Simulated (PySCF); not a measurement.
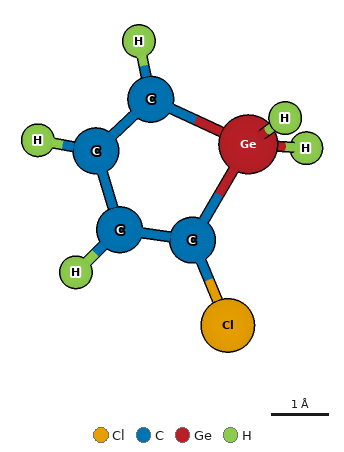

This is the input geometry for a relaxation of C₄H₅ClGe. Style: ball-and-stick. Shown at a tilt.

The start comes from GFN2-xTB. Its atoms were then displaced at random by about 0.01 Å.

Computed with PBE0-D3(BJ)/def2-SVP geometry optimisation, gas phase in PySCF 2.14.0, density-fitted response routines.

```xyz
11

Cl   -2.5718   -1.2661   -0.7716
C    -1.0820   -0.5965   -0.3288
C    -0.0241   -1.3464   -0.0618
C     1.2384   -0.6179    0.3088
C     1.1639    0.7116    0.3410
Ge   -0.6315    1.3143   -0.1324
H     0.0167   -2.4249   -0.0902
H     2.1096   -1.1863    0.5360
H     2.0232    1.3176    0.6335
H    -1.4276    1.9913    0.9471
H    -0.7767    2.0776   -1.3974
```

**Predict the outcome.**

Cl1 moves most after the best rigid fit: 0.049 Å. By element the largest moves are Cl 0.049 Å, H 0.048 Å, Ge 0.034 Å, C 0.034 Å. Some distances before and after: Ge6–H11 1.485 → 1.536 Å, Ge6–H10 1.502 → 1.536 Å, C4–H8 1.065 → 1.096 Å, C3–C4 1.504 → 1.475 Å. Among the angles between lasting bonds that change: C4–C3–H7 117.3° → 120.7°, C2–C3–H7 126.2° → 122.9°, C4–C5–Ge6 110.7° → 107.4°. After 6 geometry steps the energy has fallen by 0.148 eV. Cost: 63 s on 1 thread of Arm Neoverse V1, with other jobs on the host.

Final geometry:

```xyz
11

Cl   -2.6186   -1.2595   -0.7855
C    -1.0949   -0.6089   -0.3323
C    -0.0032   -1.3502   -0.0579
C     1.2164   -0.6078    0.3129
C     1.1746    0.7403    0.3552
Ge   -0.6253    1.2818   -0.1255
H    -0.0006   -2.4434   -0.1019
H     2.1241   -1.1766    0.5446
H     2.0387    1.3509    0.6221
H    -1.4229    1.9753    0.9891
H    -0.7503    2.0723   -1.4365
```
